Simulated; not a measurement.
# Run report: C₂H₇NSn, geometry relaxation (part 2 of 2)

C₂H₇NSn; RKS PBE-D4/def2-SVP. The geometry: force-field start.

Geometry of the input (Å):
```
C  -0.0271  2.0898  0.6500
N  -0.3022  1.0754  1.3287
Sn 0.3544  -0.7495  0.6974
C  -0.3596  -1.1861  -1.2211
H  0.4837  2.0758  -0.3096
H  -0.4477  3.1086  0.9824
H  2.1604  -0.7080  0.6052
H  -0.0671  -1.9628  1.8497
H  -1.5368  -1.2041  -1.1084
H  -0.1216  -0.4123  -1.9160
H  -0.0710  -2.1839  -1.5377
```

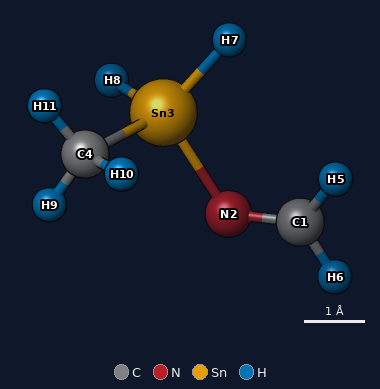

**Figure 1.** The geometry at step 15 of the log (ball-and-stick view, seen at a tilt; atoms are numbered from 1 in the order of the input).

## Trajectory as extended XYZ, continued
```
11
Properties=species:S:1:pos:R:3:forces:R:3 step=6 energy=-9500.47524
C    -0.0393    2.1231    0.6880   -0.0361  -0.0469   0.0574
N    -0.4160    1.0782    1.3167    0.1004   0.0161  -0.1343
Sn    0.4187   -0.7709    0.6837   -0.0973   0.0410   0.0819
C    -0.4499   -1.2504   -1.2445    0.0095  -0.0137   0.0231
H     0.7046    2.1732   -0.1524    0.0278   0.0311  -0.0030
H    -0.4654    3.1215    0.9645   -0.0153  -0.0411   0.0164
H     2.1462   -0.6375    0.5826    0.0471   0.0318  -0.0193
H    -0.0296   -1.9069    1.9045   -0.0101  -0.0138   0.0005
H    -1.5509   -1.2821   -1.1474   -0.0243  -0.0347  -0.0065
H    -0.1759   -0.4724   -1.9812    0.0261   0.0187  -0.0112
H    -0.0771   -2.2330   -1.5937   -0.0278   0.0116  -0.0050
11
Properties=species:S:1:pos:R:3:forces:R:3 step=7 energy=-9500.47794
C    -0.0270    2.1331    0.6972   -0.0907  -0.1759  -0.0152
N    -0.4209    1.0779    1.2994    0.0942   0.1051  -0.1047
Sn    0.4133   -0.7753    0.6844   -0.0613   0.0819   0.0156
C    -0.4541   -1.2633   -1.2431    0.0329  -0.0126   0.0086
H     0.7318    2.1931   -0.1312    0.0297   0.0304   0.0530
H    -0.4688    3.1254    0.9698    0.0087  -0.0341   0.0377
H     2.1399   -0.6099    0.5629    0.0138  -0.0097   0.0032
H    -0.0391   -1.9114    1.9041    0.0173   0.0072   0.0075
H    -1.5551   -1.3029   -1.1513   -0.0295  -0.0073  -0.0037
H    -0.1762   -0.4806   -1.9744   -0.0054   0.0003  -0.0100
H    -0.0784   -2.2431   -1.5971   -0.0097   0.0148   0.0080
11
Properties=species:S:1:pos:R:3:forces:R:3 step=9 energy=-9500.48552 accepted=F
C     0.0075    2.1908    0.7624   -0.1007  -0.5659  -0.0676
N    -0.5288    1.0858    1.1486    0.4752   0.7422  -0.3069
Sn    0.3981   -0.7380    0.6195    0.0302  -0.0734   0.0115
C    -0.4850   -1.3442   -1.2679   -0.0654  -0.0330   0.0152
H     0.9674    2.3287    0.1537   -0.4455  -0.1275   0.3820
H    -0.5143    3.1538    1.0053    0.0980  -0.0730  -0.0075
H     2.1316   -0.5500    0.4880   -0.0722   0.0368  -0.0246
H     0.0105   -1.8460    1.8933   -0.0029   0.0436  -0.0249
H    -1.5878   -1.3925   -1.1643    0.0662   0.0325   0.0117
H    -0.2232   -0.6041   -2.0478   -0.0092  -0.0009  -0.0075
H    -0.1107   -2.3416   -1.5703    0.0262   0.0186   0.0186
11
Properties=species:S:1:pos:R:3:forces:R:3 step=10 energy=-9500.49461
C    -0.0031    2.1744    0.7412   -0.0082  -0.1358   0.0345
N    -0.4952    1.0856    1.1916    0.0628   0.1401  -0.1211
Sn    0.3979   -0.7490    0.6366    0.0175   0.0125   0.0040
C    -0.4772   -1.3255   -1.2626   -0.0284  -0.0105   0.0076
H     0.9067    2.2902    0.0852   -0.0648  -0.0181   0.0825
H    -0.4962    3.1461    1.0011    0.0167  -0.0268  -0.0071
H     2.1259   -0.5542    0.5006   -0.0229   0.0088  -0.0148
H    -0.0052   -1.8596    1.8988    0.0028   0.0175  -0.0066
H    -1.5790   -1.3726   -1.1648    0.0194   0.0086   0.0072
H    -0.2114   -0.5751   -2.0314   -0.0032   0.0005   0.0028
H    -0.0979   -2.3174   -1.5756    0.0083   0.0033   0.0110
11
Properties=species:S:1:pos:R:3:forces:R:3 step=11 energy=-9500.50056
C     0.0084    2.1767    0.7590   -0.0865  -0.1009  -0.0694
N    -0.5296    1.0850    1.1452    0.1386   0.1355  -0.0787
Sn    0.3971   -0.7408    0.6222   -0.0369   0.0052  -0.0021
C    -0.4845   -1.3390   -1.2648   -0.0061  -0.0151  -0.0023
H     0.9615    2.2952    0.1654   -0.0831  -0.0202   0.1406
H    -0.5034    3.1461    0.9915    0.0578  -0.0222   0.0071
H     2.1195   -0.5265    0.4753    0.0092   0.0211  -0.0125
H     0.0080   -1.8401    1.8968    0.0040   0.0007   0.0074
H    -1.5853   -1.3872   -1.1600    0.0129  -0.0005   0.0060
H    -0.2247   -0.5943   -2.0415   -0.0038  -0.0083   0.0047
H    -0.1015   -2.3323   -1.5685   -0.0062   0.0048  -0.0008
11
Properties=species:S:1:pos:R:3:forces:R:3 step=13 energy=-9500.50602
C     0.0131    2.1824    0.7684   -0.0114  -0.0487  -0.0492
N    -0.5465    1.0895    1.1145    0.0852   0.0766  -0.0614
Sn    0.3917   -0.7351    0.6112   -0.0257   0.0100  -0.0074
C    -0.4899   -1.3544   -1.2685   -0.0002  -0.0085  -0.0011
H     0.9978    2.3026    0.2292   -0.0961  -0.0218   0.1133
H    -0.5009    3.1525    0.9925    0.0409  -0.0214   0.0001
H     2.1111   -0.4989    0.4552    0.0094   0.0143  -0.0086
H     0.0168   -1.8284    1.8958    0.0048   0.0066   0.0054
H    -1.5902   -1.4036   -1.1614    0.0051   0.0001   0.0031
H    -0.2320   -0.6146   -2.0505   -0.0088  -0.0104   0.0020
H    -0.1056   -2.3492   -1.5658   -0.0030   0.0032   0.0037
11
Properties=species:S:1:pos:R:3:forces:R:3 step=14 energy=-9500.51094
C     0.0165    2.1852    0.7787    0.1175   0.1009  -0.0689
N    -0.5649    1.0928    1.0766    0.0013  -0.0703  -0.0077
Sn    0.3896   -0.7283    0.5975   -0.0291   0.0069  -0.0081
C    -0.4955   -1.3686   -1.2729    0.0153  -0.0163  -0.0021
H     1.0300    2.3065    0.2950   -0.1083  -0.0217   0.0974
H    -0.4966    3.1565    0.9972    0.0139  -0.0089  -0.0078
H     2.1073   -0.4739    0.4372   -0.0025   0.0108  -0.0075
H     0.0252   -1.8081    1.8975    0.0077   0.0071  -0.0041
H    -1.5951   -1.4187   -1.1616   -0.0020   0.0014   0.0052
H    -0.2410   -0.6353   -2.0623   -0.0103  -0.0107   0.0026
H    -0.1102   -2.3651   -1.5622   -0.0035   0.0007   0.0009
11
Properties=species:S:1:pos:R:3:forces:R:3 step=15 energy=-9500.51295
C     0.0261    2.1995    0.7962   -0.0439  -0.4387   0.0648
N    -0.5877    1.0985    1.0358    0.2904   0.5371  -0.1603
Sn    0.3798   -0.7193    0.5778    0.0271   0.0124   0.0000
C    -0.5025   -1.3940   -1.2808    0.0098   0.0008  -0.0038
H     1.0784    2.3216    0.3920   -0.2487  -0.0723   0.1065
H    -0.4909    3.1714    0.9998   -0.0040  -0.0340  -0.0043
H     2.0938   -0.4373    0.4086   -0.0081  -0.0002  -0.0045
H     0.0383   -1.7885    1.8939    0.0021   0.0105  -0.0105
H    -1.6012   -1.4454   -1.1639   -0.0123  -0.0027  -0.0042
H    -0.2533   -0.6703   -2.0807   -0.0133  -0.0153   0.0053
H    -0.1153   -2.3932   -1.5581    0.0008   0.0024   0.0111
11
Properties=species:S:1:pos:R:3:forces:R:3 step=16 energy=-9500.52365
C     0.0399    2.2093    0.8258   -0.0559  -0.0303   0.0291
N    -0.6017    1.1138    0.9391   -0.0429   0.1826   0.0216
Sn    0.3786   -0.6947    0.5421    0.0772  -0.1332  -0.0516
C    -0.5138   -1.4245   -1.2888    0.0015  -0.0088   0.0029
H     1.1236    2.3292    0.5544    0.0218  -0.0081   0.0071
H    -0.4916    3.1771    1.0085    0.0045   0.0080  -0.0039
H     2.0902   -0.4052    0.3648    0.0057   0.0061  -0.0037
H     0.0518   -1.7331    1.8850   -0.0063   0.0005   0.0059
H    -1.6115   -1.4777   -1.1594    0.0052  -0.0053  -0.0024
H    -0.2772   -0.7223   -2.1108   -0.0066  -0.0101  -0.0052
H    -0.1229   -2.4288   -1.5401   -0.0042  -0.0014   0.0002
11
Properties=species:S:1:pos:R:3:forces:R:3 step=18 energy=-9500.52384
C     0.0415    2.2079    0.8305   -0.0378  -0.0220   0.0185
N    -0.6118    1.1190    0.9351   -0.0321   0.1121   0.0104
Sn    0.3771   -0.6864    0.5358    0.0317  -0.1607  -0.0195
C    -0.5147   -1.4288   -1.2911   -0.0032   0.0207   0.0172
H     1.1285    2.3133    0.5683    0.0260   0.0247   0.0073
H    -0.4829    3.1784    1.0106    0.0029   0.0534   0.0037
H     2.0885   -0.3944    0.3579   -0.0022   0.0154  -0.0037
H     0.0524   -1.7237    1.8820    0.0031   0.0038  -0.0061
H    -1.6126   -1.4852   -1.1628    0.0163  -0.0281   0.0151
H    -0.2863   -0.7248   -2.1142    0.0190  -0.0422  -0.0132
H    -0.1142   -2.4325   -1.5317   -0.0237   0.0229  -0.0297
11
Properties=species:S:1:pos:R:3:forces:R:3 step=19 energy=-9500.52368 accepted=F
C     0.0500    2.2291    0.8537    0.1071  -0.0192  -0.1495
N    -0.6042    1.1389    0.8968   -0.1582  -0.0658   0.0931
Sn    0.3667   -0.6941    0.5251    0.0939   0.0838  -0.0495
C    -0.5137   -1.4525   -1.2986   -0.0324  -0.0144   0.0053
H     1.1456    2.3400    0.6222   -0.0004   0.0203   0.0662
H    -0.4790    3.1996    1.0297   -0.0011  -0.0042   0.0274
H     2.0720   -0.3772    0.3397    0.0308  -0.0231   0.0108
H     0.0501   -1.7160    1.8851   -0.0147   0.0226  -0.0137
H    -1.6087   -1.5120   -1.1542   -0.0268  -0.0187  -0.0368
H    -0.2932   -0.7562   -2.1299   -0.0017   0.0033   0.0108
H    -0.1203   -2.4567   -1.5489    0.0035   0.0155   0.0359
11
Properties=species:S:1:pos:R:3:forces:R:3 step=20 energy=-9500.52455
C     0.0411    2.2174    0.8255    0.0791   0.0061   0.1953
N    -0.6100    1.1278    0.9259   -0.0569  -0.0173  -0.0640
Sn    0.3763   -0.6913    0.5309    0.0116   0.0068  -0.0082
C    -0.5160   -1.4373   -1.2931   -0.0038   0.0084   0.0019
H     1.1369    2.3244    0.5954   -0.0257   0.0183  -0.0554
H    -0.4805    3.1881    1.0214   -0.0039   0.0123  -0.0605
H     2.0860   -0.3877    0.3532   -0.0013  -0.0029  -0.0026
H     0.0516   -1.7214    1.8815   -0.0005  -0.0003  -0.0003
H    -1.6127   -1.4980   -1.1606   -0.0038  -0.0077   0.0050
H    -0.2888   -0.7393   -2.1210    0.0021  -0.0057  -0.0066
H    -0.1185   -2.4399   -1.5386    0.0032  -0.0180  -0.0046
11
Properties=species:S:1:pos:R:3:forces:R:3 step=21 energy=-9500.52820
C     0.0502    2.2258    0.8557    0.0074  -0.0043   0.0008
N    -0.6215    1.1435    0.8822    0.0145   0.0097  -0.0024
Sn    0.3732   -0.6776    0.5093   -0.0007   0.0004   0.0066
C    -0.5204   -1.4573   -1.2990   -0.0046   0.0002  -0.0047
H     1.1551    2.3271    0.6715   -0.0134  -0.0019   0.0076
H    -0.4718    3.2006    1.0281   -0.0012   0.0052   0.0046
H     2.0820   -0.3696    0.3283   -0.0038   0.0006   0.0002
H     0.0549   -1.6940    1.8733    0.0010   0.0057  -0.0053
H    -1.6160   -1.5234   -1.1589   -0.0006  -0.0044   0.0010
H    -0.3023   -0.7707   -2.1388   -0.0010  -0.0074  -0.0092
H    -0.1181   -2.4616   -1.5311    0.0024  -0.0037   0.0007
11
Properties=species:S:1:pos:R:3:forces:R:3 step=23 energy=-9500.52910
C     0.0573    2.2371    0.8785    0.0424   0.0413  -0.0351
N    -0.6271    1.1636    0.8466    0.0049  -0.0434   0.0079
Sn    0.3685   -0.6621    0.4863   -0.0154   0.0125   0.0023
C    -0.5243   -1.4788   -1.3071   -0.0030   0.0031  -0.0057
H     1.1705    2.3301    0.7409   -0.0320  -0.0066   0.0171
H    -0.4601    3.2148    1.0513   -0.0001  -0.0086   0.0113
H     2.0762   -0.3502    0.3049    0.0004   0.0003  -0.0003
H     0.0541   -1.6655    1.8614    0.0005   0.0063  -0.0038
H    -1.6188   -1.5505   -1.1605    0.0019  -0.0043  -0.0010
H    -0.3155   -0.8098   -2.1637    0.0023  -0.0114   0.0053
H    -0.1154   -2.4857   -1.5181   -0.0019   0.0107   0.0019
11
Properties=species:S:1:pos:R:3:forces:R:3 step=24 energy=-9500.52927
C     0.0596    2.2405    0.8827   -0.0147   0.0053  -0.0054
N    -0.6275    1.1685    0.8382    0.0122  -0.0081   0.0033
Sn    0.3668   -0.6571    0.4797   -0.0120  -0.0003  -0.0031
C    -0.5253   -1.4846   -1.3095   -0.0068   0.0077   0.0101
H     1.1727    2.3309    0.7582    0.0166  -0.0037   0.0014
H    -0.4564    3.2175    1.0610   -0.0069  -0.0001   0.0027
H     2.0743   -0.3455    0.2979    0.0027   0.0001  -0.0008
H     0.0533   -1.6564    1.8580    0.0005   0.0050  -0.0026
H    -1.6196   -1.5573   -1.1625    0.0009  -0.0053   0.0006
H    -0.3181   -0.8215   -2.1705    0.0074  -0.0041  -0.0034
H    -0.1145   -2.4920   -1.5127   -0.0001   0.0036  -0.0027
```

## Results in brief

```csv
quantity,value
outcome,converged
total energy,−9500.5293 eV
mean-field energy,−9500.3219 eV
dispersion energy,−0.2074 eV
SCF solution under orbital rotations,stable
largest force (length of the vector) at the end,0.017 eV/Å
dipole moment,1.38 D
hardware,"4 threads of Arm Neoverse V2, 23 GiB of memory available, shared host"
wall time,22 s (CPU time 78 s)
peak memory,0.15 GiB
```
